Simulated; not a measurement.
```sh
dft run in.yaml --threads 2 --pin off --events-out ev --progress --plain --max-ram 4352MiB
```

```yaml
crystal:
  periodic: [false, false, false]
  atoms:
    - {symbol: N, position_ang: [0.954725, -0.828754, 0.483940]}
    - {symbol: B, position_ang: [0.434798, 0.425209, 0.177840]}
    - {symbol: Si, position_ang: [-1.442899, 0.685574, -0.382375]}
    - {symbol: H, position_ang: [-2.272846, -0.465313, -0.835086]}
    - {symbol: H, position_ang: [-1.842519, 1.934154, -1.078309]}
    - {symbol: H, position_ang: [1.145569, 1.380842, 0.309768]}
    - {symbol: H, position_ang: [0.438042, -1.688405, 0.406123]}
    - {symbol: H, position_ang: [1.899495, -0.959517, 0.805170]}
basis:
  gaussian: {orbitals: def2-TZVPP}
magnetization: {spin_polarized: true, initial_magnetization: 1}
hamiltonian: {xc: pbe0, dispersion: d4}
output: {orbitals: {seedname: orbitals}}
```

Work out the structure from the coordinates.

It has 8 atoms: 1 boron, 5 hydrogen, 1 nitrogen and 1 silicon (BH₅NSi). This geometry has C1 symmetry. It is an open-shell species. Coordination, clear cases only: 1 N trigonal planar; 1 B trigonal planar.

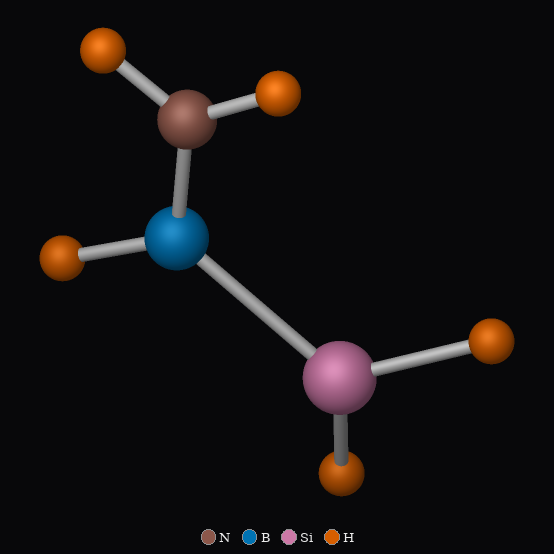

The PBE0-D4/def2-TZVPP run behind this (8 atoms in its input) took 3.8 s (wall time) on 2 threads of Arm Neoverse V1. The host was shared, and the program was a development build.
